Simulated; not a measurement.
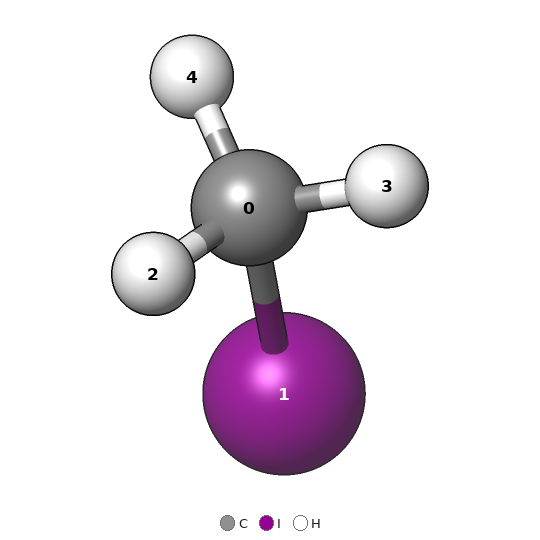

Starting geometry of the run. Atoms are numbered from 0, in the order of the input.

Input:

```yaml
crystal:
  periodic: [false, false, false]
  atoms:
    - {symbol: C, position_ang: [-0.034248, -0.177576, 0.144825]}
    - {symbol: I, position_ang: [0.377765, 1.343739, -1.286458]}
    - {symbol: H, position_ang: [0.770935, -0.904080, 0.094657]}
    - {symbol: H, position_ang: [-0.077985, 0.292861, 1.122283]}
    - {symbol: H, position_ang: [-0.986568, -0.628544, -0.116606]}
basis:
  gaussian: {orbitals: def2-SVP}
hamiltonian: {xc: {name: revPBE}, dispersion: d4}
md: {timestep: 1 fs, n_steps: 20, ensemble: nve, temperature: 1000, initial_velocities: maxwell_boltzmann, seed: 269}
```

Command:

```sh
dft run in.yaml --threads 2 --pin off --events-out ev --progress --plain --max-ram 32768MiB --backend cpu
```

What the program printed (its end):

```
mean field -9186.60016318 eV, -337.6013290956 hartree, gradient 1.5e-5 eV, S^2 0.000000; 0 other end points of the search recorded, 0 dependent functions left out
the calculation of the forces begins
reference -9186.60019566 eV, -337.6013302893 hartree; 17, 17 occupied and 38, 38 virtual orbitals, 648 factors
md step    19: t =    19.00 fs  T =   715.9 K  F+E_penalty+E_count = -9186.80286839 eV  E_kin = 0.277613 eV  conserved = -9186.52525554 eV  (24 SCF iters, 5 dispersion substeps)
these checks for a lower state are left out or cut short: starts, cluster_reference, orbital_swaps, neighbouring_geometries, increment
648 factors; their error is unknown
mean field -9186.55500922 eV, -337.5996697183 hartree, gradient 1.4e-5 eV, S^2 0.000000; 0 other end points of the search recorded, 0 dependent functions left out
the calculation of the forces begins
reference -9186.55504166 eV, -337.5996709105 hartree; 17, 17 occupied and 38, 38 virtual orbitals, 648 factors
648 factors; their error is unknown
mean field -9186.55500922 eV, -337.5996697183 hartree, gradient 1.4e-5 eV, S^2 0.000000; 1 other end points of the search recorded, 0 dependent functions left out
the calculation of the forces begins
reference -9186.55504166 eV, -337.5996709105 hartree; 17, 17 occupied and 38, 38 virtual orbitals, 648 factors
md step    20: t =    20.00 fs  T =   613.9 K  F+E_penalty+E_count = -9186.75785557 eV  E_kin = 0.238061 eV  conserved = -9186.51979415 eV  (23 SCF iters, 5 dispersion substeps)
Total energy: -9186.75788801 eV, -337.6071253763 hartree
Atom 0 at    -0.040973    -0.226634     0.189386 Å, force    -0.764159     1.891658    -0.634292 eV/Å
Atom 1 at     0.379319     1.349512    -1.291928 Å, force    -0.197784    -0.360923     0.275344 eV/Å
Atom 2 at     0.719354    -0.928968     0.107143 Å, force     2.069978    -1.546175     0.041788 eV/Å
Atom 3 at    -0.156326     0.247834     1.140781 Å, force     0.420068     0.613072     1.157334 eV/Å
Atom 4 at    -0.972189    -0.700919     0.010086 Å, force    -1.528103    -0.597632    -0.840173 eV/Å
Dipole moment:    -0.067916    -0.231438     0.219370 e Å
```

The run converged.
